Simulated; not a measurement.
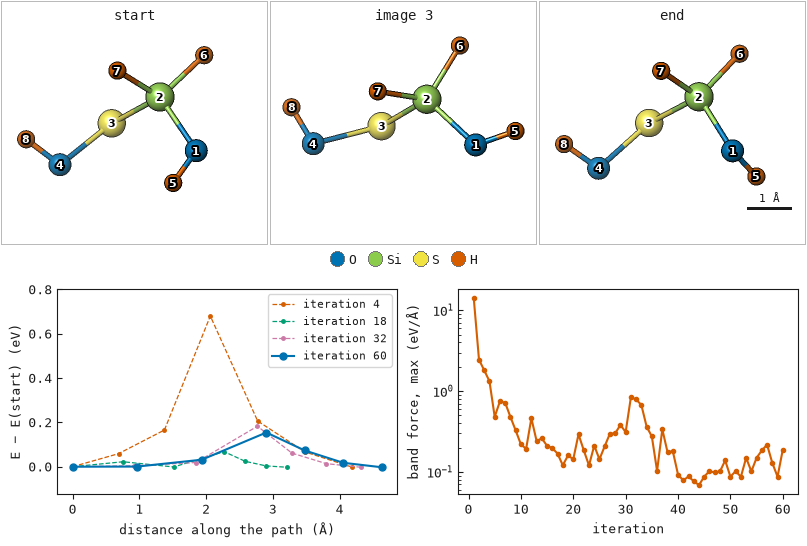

A search for the minimum-energy path of SiH4SO2 by the nudged elastic band. Images are numbered from 0 (start) to 6 (end). The plot follows the band through its iterations. Style: ball-and-stick. Shown at a tilt.

All numbers below come from an electronic-structure code, RKS BLYP-D4/def2-mTZVP. Set-up: 5 movable images; climbing image; force threshold 0.05 eV/Å; iteration limit 60; starting path through a guess of the saddle point.

> Did the band converge, and can the barrier be trusted?

The result isn't final. The band hadn't converged when the run stopped after 60 iterations. The largest component of the band force went from 14 to 0.19 eV/Å. The barrier read from it is provisional: over the last two iterations the highest image moved from 0.106 eV to 0.154 eV. The first iteration put the highest image at 3.275 eV. The two ends have nearly the same energy, and the highest point, image 3, lies 0.154 eV above the start.

Run time: the BLYP-D4/def2-mTZVP path search behind this (8 atoms in its input) lasted 6.9 min of wall time on 2 threads of Arm Neoverse V2, with a peak memory of 0.13 GiB. The host was shared, and the program was a development build.
